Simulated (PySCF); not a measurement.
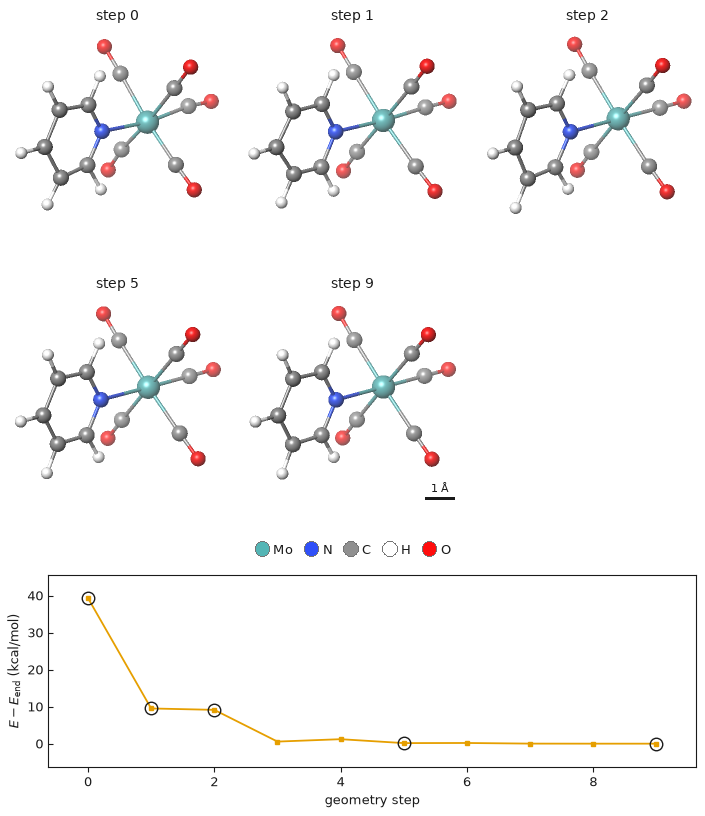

Frames of a relaxation of C$_{10}$H$_{5}$MoNO$_{5}$, marked on the history of the run. A ball-and-stick model, seen from a free direction.

The start comes from GFN2-xTB. Its atoms were then displaced at random by about 0.03 Å.

All numbers below come from PBE0-D3(BJ)/def2-SVP geometry optimisation, gas phase (PySCF). 

Question: Describe the path.

Answer: Over 9 geometry steps the energy falls by 39.3 kcal/mol. A C atom moves most after the best rigid fit: 0.12 Å. Largest moves by element: C 0.12 Å, Mo 0.12 Å, O 0.11 Å, H 0.07 Å, N 0.07 Å. Some distances before and after: C–Mo 1.894 → 2.042 Å, Mo–N 2.176 → 2.286 Å, C–O 1.092 → 1.151 Å, C–O 1.204 → 1.146 Å. Bond angles that change, for instance: C–C–H 128.4° → 119.5°, N–Mo–C 172.2° → 179.9°, Mo–C–O 172.5° → 180.0°. From step 0 to 1: an O atom moves most (0.23 Å), energy −29.8 kcal/mol. From step 1 to 2: an H atom moves most (0.19 Å), energy −0.38 kcal/mol. From step 2 to 5: an H atom moves most (0.11 Å), energy −8.98 kcal/mol. From step 5 to 9: an O atom moves most (0.05 Å), energy −0.15 kcal/mol.

| step | E − E(0), kcal/mol |
| --- | --- |
| 0 | 0.00 |
| 1 | -29.82 |
| 2 | -30.20 |
| 3 | -38.77 |
| 4 | -38.12 |
| 5 | -39.17 |
| 6 | -39.14 |
| 7 | -39.31 |
| 8 | -39.33 |
| 9 | -39.33 |

The PBE0-D3(BJ)/def2-SVP geometry optimisation behind this (22 atoms in its input) took 6.6 min on 2 threads of Intel Xeon Platinum 8488C, with a peak memory of 2.4 GiB. The host was shared with other jobs, which can slow a run.
